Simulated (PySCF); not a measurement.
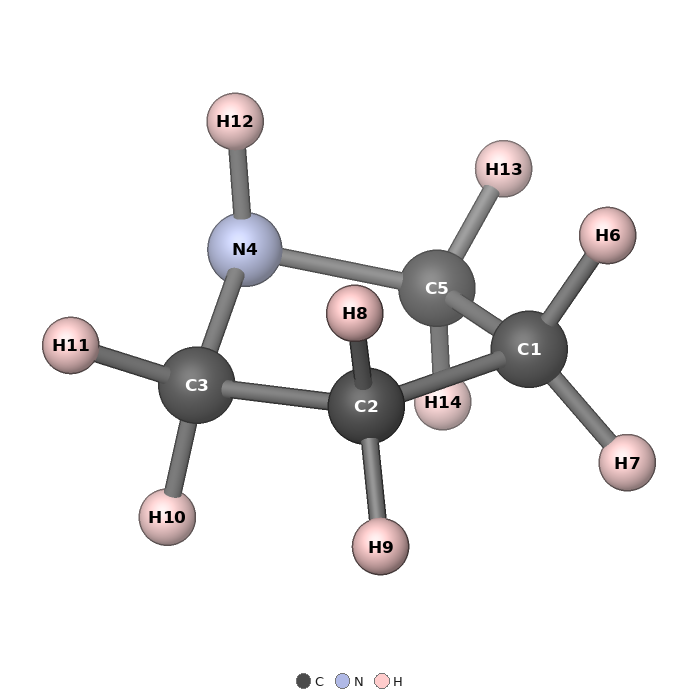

Distant atoms are faded towards the background colour. Computed geometry: PBE0-D3(BJ)/def2-SVP optimisation. No frequency run is at hand to confirm it as a minimum.

What is the conformation of the ring C1–C2–C3–N4–C5?

Answer. It is between envelope and twist. The Cremer–Pople amplitude Q is 0.35 Å.

Give the torsion angles round the ring, beginning with the bond from its second to its third atom.

Answer. −25°, 38°, −35°, 19°, 4°.

Run time: the PBE0-D3(BJ)/def2-SVP geometry optimisation behind this (14 atoms in its input) took 30 s (wall time) on one thread of Arm Neoverse V1, with a peak memory of 0.48 GiB. The host was shared with other jobs, which can slow a run.
